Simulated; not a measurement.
The input:

```
crystal:
  lattice:
    - [3.82298023, 0.0, 0.0]
    - [-1.91148962, 3.31080175, 0.0]
    - [0.0, 0.0, 8.25439233]
  atoms:
    - { symbol: Si, position: [0.3333, 0.6667, 0.25] }
    - { symbol: Si, position: [0.3333, 0.6667, 0.75] }
    - { symbol: Si, position: [0.6666, 0.3333, 0.25] }
    - { symbol: Si, position: [0.6666, 0.3333, 0.75] }
    - { symbol: Cm, position: [0.0, 0.0, 0.0], spin: 7.0 }
    - { symbol: Cm, position: [0.0, 0.0, 0.5], spin: 7.0 }
kpoints:
  mp_grid: { grid: [5, 5, 2], shift: [0.0, 0.0, 0.0] }
magnetization:
  spin_polarized: true
scf:
  occupations: { method: fermi_dirac, width: 0.0425 }
  lower_state_search: "off"
  max_iter: 200
hamiltonian:
  pseudopotentials: { kind: paw }
  xc: r2scan
  hubbard: { projectors: atomic, sites: [{ species: Cm, l: f, u_eff: 4.96 }] }
basis:
  ecutwfc: 500
  fft_grid_basis: typed
output:
  forces: true
  stress: true
  eigenvalues: true
  bader: true
  populations: true
  elf: true
  write_potential: true
  volumetric_format: npy
  dos:
    e_range: [-12, 8]
    de: 0.05
    projected: { site_lists: { Cm: [Cm], Si: [Si] } }
checkpoint:
  read: saved_state
```

What will the density of states look like?

It is a metal. The density of states at the Fermi level is about 3.5 per eV and cell (mean within 0.25 eV), or 0.58 per atom. By projected weight, the states within 0.3 eV of the Fermi level are Cm (50 %) and Si (50 %). At the Fermi level spin up gives about 1.7 and spin down about 1.8 states per eV, a polarisation (up − down)/(up + down) of about 0.0. The two spin channels differ: the cell has a net moment of 14.1 μB, with spin up in the majority.

This magnetic state lies 36 meV an atom above the lowest one found. The structure was built from a prototype or by substitution, so it need not be a known phase. The cell is at 19 GPa in this functional. Spin-orbit coupling is left out, which matters for Cm.

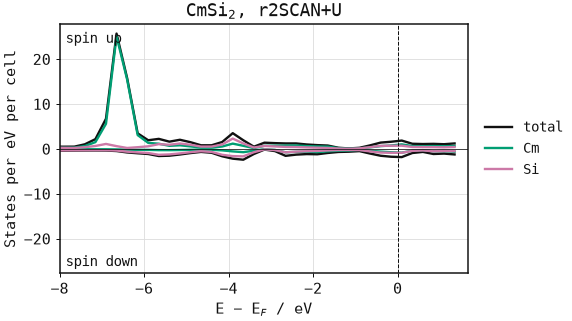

Density of states. Energies are counted from the Fermi level. The partial curves are projected on Löwdin-orthogonalised atomic shells. Spin-down states are drawn negative.

Cost: the run behind this (6 atoms in its input) took 57 s (wall time) on one thread (processor not recorded). The program was a development build.
